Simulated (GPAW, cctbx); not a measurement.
# VRu: deformation density and structure factors from DFT

Aim: compute the bonding part of the density of VRu, find which reflections carry it, and see how it biases an ordinary refinement.

The structure was built from the caesium chloride structure type, with a starting volume within about 10 % of a database entry's, and then relaxed; it need not be the stable form. All numbers below are calculated.

## 1. Relax the structure

The density hangs on the geometry, so cell and atoms are relaxed first, with the symmetry held. The cutoff is set higher than for the density because stress converges slowly with plane waves.

Settings: GPAW 26.7.0, PBE, 570 eV, 7×7×7 k-points, Fermi–Dirac width 0.1 eV, spin-polarised, BFGS to 0.03 eV/Å.

```text
cell
1.0
     2.879796565    0.000000000    0.000000000
     0.000000000    2.879796565    0.000000000
     0.000000000    0.000000000    2.879796565
V Ru
1 1
Direct
0.000000000 0.000000000 0.000000000
0.500000000 0.500000000 0.500000000
```

```console
$ OMP_NUM_THREADS=1 mpirun -n 4 gpaw python run.py > gpaw.log
```

```text
BFGS:    0      -18.061974        3.224271
BFGS:    1      -18.381381        1.404623
BFGS:    2      -18.466831        0.184532
BFGS:    3      -18.468673        0.013817
cell  3.0078 3.0078 3.0078  90.00 90.00 90.00
volume 27.212 A^3, largest force 0.000 eV/A, largest stress 0.16 GPa
```

The cell moved far, while the k-mesh and basis were chosen for the start, so the final shape may be somewhat biased.

After 3 steps the volume has changed by +13.9 % and the energy by -0.407 eV; the largest stress left is 0.16 GPa. It took 25 s on 4 cores of Arm Neoverse V1 (shared host), peak memory 0.75 GiB.

Relaxed structure: Pm-3m (no. 221), a = 3.0078 Å, b = 3.0078 Å, c = 3.0078 Å, α = 90.00°, β = 90.00°, γ = 90.00°.

| atom | mult. | x | y | z |
| --- | --- | --- | --- | --- |
| Ru1 | 1 | 1/2 | 1/2 | 1/2 |
| V1 | 1 | 0 | 0 | 0 |

## 2. The all-electron density

X-rays see the whole electron density, so the PAW density is rebuilt with its core regions. Subtracting spherical free atoms from the same code cancels the cores and leaves the deformation density Δρ, the part due to bonding.

Settings: PBE, 450 eV, 8×8×8 k-points, Fermi–Dirac width 0.1 eV, spin-polarised; primitive cell of 2 atoms.

```console
$ OMP_NUM_THREADS=1 mpirun -n 4 gpaw python run.py > gpaw.log
```

```text
|iter:   1|       0s |  -20.226321 | +0.31 |       |  +2.0044|
|iter:   2|       0s |  -19.373871 | -1.45 | -0.85 |  +1.9478|
|iter:   3|       1s |  -18.491399 | -1.64 | -0.95 |  +1.6988|
...
|iter:  16|       7s |  -18.356137c| -5.90 | -4.25c|  +0.2939|
|iter:  17|       7s |  -18.356041c| -6.33 | -4.40c|  +0.2821|
|iter:  18|       8s |  -18.356022c| -7.79c| -4.83c|  +0.2798|
```

```text
grid (30, 30, 30)  electrons 67.000  moved by bonding 0.580 e
deformation density beyond 0.5 A of the nuclei: max 0.072, min -0.503 e/A^3
atom        x       y       z   Voronoi charge  moment
Ru1    0.5000  0.5000  0.5000      0.108      -0.01
V 2    0.0000  0.0000  0.0000     -0.108       0.26
mean inner potential of superposed free atoms 30.450 V
total magnetic moment 0.280 muB
```

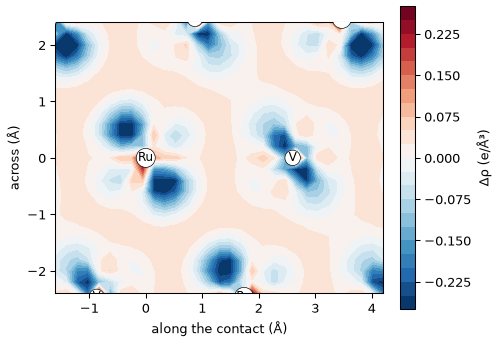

Deformation density in a plane through the shortest contact of the Ru atom at the origin; red gains electrons, blue loses them.

V gains most (-0.11 e) and Ru loses most (+0.11 e), which isn't the order of electronegativity: valence and coordination count too, and Voronoi cells cut space at the midplane whatever the atoms' sizes. Along the shortest contact from the Ru atom at the map's origin, Ru–V at 2.60 Å, Δρ is +0.05 e/Å³ at the midpoint; the highest value on the line, +0.07, lies at the edge of the range, 0.5 Å from Ru, and is an atomic rather than a bond feature: little piles up between the atoms, as is usual in a metallic crystal, which this run finds. At the midpoints of other shortest contacts it is +0.04 (Ru–Ru, 3.01 Å) and +0.02 (V–V, 3.01 Å) e/Å³. Point values carry grid noise of about 0.01 e/Å³. The cell's moment is 0.28 μB; the largest inside an atomic sphere is 0.26 μB. The run needed 18 iterations, 14 s.

## 3. From the density to structure factors

The Fourier components of Δρ, added to those of the free atoms, give the static X-ray structure factors; the Mott–Bethe relation turns them into the Fourier components V of the potential that fast electrons feel.

```text
static structure factors of the conventional cell: F in electrons, V (Mott-Bethe) in volts
   h  k  l      d  |F| table  |F| free   |F| DFT   change   |V| free  |V| DFT  change %
   0  1  0  3.0078    18.914    18.906    18.768   -0.138     3.191    3.401      6.6
   0  1  1  2.1268    49.060    48.956    48.618   -0.338    13.748   14.006      1.9
   1  1  1  1.7366    16.084    16.119    16.090   -0.029     2.480    2.494      0.6
   0  2  0  1.5039    41.559    41.559    41.366   -0.193     9.692    9.766      0.8
   0  2  1  1.3451    14.620    14.655    14.688    0.033     1.934    1.924     -0.5
   1  2  1  1.2279    36.873    36.927    36.992    0.064     7.638    7.622     -0.2
   0  2  2  1.0634    33.654    33.725    33.797    0.071     6.338    6.325     -0.2
   1  2  2  1.0026    13.048    13.056    13.140    0.083     1.345    1.331     -1.0
   0  3  0  1.0026    13.048    13.056    13.039   -0.018     1.345    1.348      0.2
   0  3  1  0.9511    31.319    31.379    31.300   -0.079     5.428    5.440      0.2
   1  3  1  0.9069    12.521    12.506    12.533    0.027     1.177    1.173     -0.3
```

The largest X-ray change is -0.34 e on 011, 0.7 % of |F|. For electrons V goes as (Z − F)/g², so a change of F counts against Z − F, which is small at low angle and wherever the atoms' terms cancel: |V| of 010 moves by +6.6 % (3.19 to 3.40 V) against -0.7 % in |F|. The last three rows change by 0.08 e or less, against 0.34 e at the top: the effect is concentrated at low angle. The tabulated Hartree–Fock atoms differ from the free DFT atoms by up to 0.10 e, so the choice of reference atom matters too.

## 4. Which functional?

The same geometry is run with other functionals, to see whether the bonding signal is larger than the spread between approximations. Free atoms are LDA for LDA and PBE otherwise; meta-GGAs and hybrids keep PBE cores. Any other changed setting is in the row's label.

```csv
run,ΔF 011 (e),ΔF 020 (e),ΔF 010 (e),q(V) (e),moved (e),time
PBE,-0.338,-0.193,-0.138,-0.108,0.580,14 s
LDA,-0.330,-0.203,-0.137,-0.104,0.558,12 s
revPBE,-0.333,-0.189,-0.134,-0.102,0.578,13 s
r2SCAN,-0.344,-0.222,-0.113,-0.079,0.638,24 s
PBE 300 eV,-0.347,-0.193,-0.142,-0.109,0.609,16 s
PBE 650 eV,-0.338,-0.193,-0.138,-0.108,0.576,22 s
PBE 3×3×3,-0.356,-0.186,-0.118,-0.089,0.589,6.8 s
PBE 150 eV (unsound),-0.386,-0.253,-0.133,-0.089,0.676,8.1 s
```

At the base's settings ΔF(011) spans -0.344 to -0.330 e, a spread of 4 % of the PBE value; over the three listed reflections the spread is at most 18 %, so sign and size hold across the functionals. The magnetic state differs between the runs (cell moments PBE 0.28, LDA 0.00, revPBE 0.46, r2SCAN 0.83, PBE 300 eV 0.00, PBE 650 eV 0.28, PBE 3×3×3 0.48 μB), and that enters the spread. The run marked unsound (cutoff far too low) misses ΔF(011) by 0.048 e. Times are from shared hosts.

## 5. What a spherical-atom refinement makes of it

Routine crystallography fits spherical atoms. To see the bias, intensities are simulated from tabulated atoms plus the DFT change ΔF, so that bonding alone can misfit (924 reflections of the full sphere, merged to the counts below, to 0.5 Å, 1.5 % proportional noise plus counting noise, assumed isotropic U as listed, Δρ smeared by the mean U) and refined with cctbx over different ranges.

| range | data | R1 | GooF | U Ru1 (true 0.0068) | U V1 (true 0.0085) | largest shift (Å) | Δρ max, min (e/Å³) |
| --- | --- | --- | --- | --- | --- | --- | --- |
| all data | 41 | 0.0033 | 1.49 | 0.0068 | 0.0085 | 0.0000 | 0.17, -0.28 |
| low resolution, d > 0.84 | 12 | 0.0035 | 1.89 | 0.0065 | 0.0084 | 0.0000 | 0.12, -0.17 |
| high order, d < 0.75 | 26 | 0.0023 | 1.05 | 0.0068 | 0.0084 | 0.0000 | 0.10, -0.07 |
| occupancies free, d > 0.7 | 19 | 0.0036 | 1.93 | 0.0067 | 0.0086 | 0.0000 | 0.12, -0.30 |

With all data GooF is 1.49, so the misfit of spherical atoms stands above the noise; the top residual peak lies 1.65 Å from V and 1.65 Å from V, between them. No U is off by more than 3 s.u. at low resolution. Symmetry fixes every coordinate, so the shifts are zero by construction. With Ru1 held at 1 and the scale free, the other occupancies refine to V1 1.000(0.004), within three s.u. of full.

## 6. Answer

Bonding moves 0.58 e in the primitive cell of VRu and changes the structure factors of the conventional cell in the table above by at most 0.34 e (011, 0.7 %), and among reflections above 2 % of the strongest by up to 0.7 % (010). The shortest bond, Ru–V, has Δρ = +0.05 e/Å³ at its midpoint, with no localised bond charge. At the base's settings ΔF(011) spans -0.344 to -0.330 e, a spread of 4 % of the PBE value; over the three listed reflections the spread is at most 18 %, so sign and size hold across the functionals. With all data GooF is 1.49, so the misfit of spherical atoms stands above the noise. Limits: static density, frozen cores, no spin–orbit coupling; a ferromagnetic start is the only order tried, and the real ground state may be antiferromagnetic or insulating.

[Outputs are excerpts: Python notices, other lines and further rows are left out; steps that failed or that the build refused (PBEsol, TPSS) are not shown.]

[Logs are printed without paths, hosts, clocks, repeated set-up lines and the standing remarks that a program may print on its own settings, such as how far it seeks lower states.]
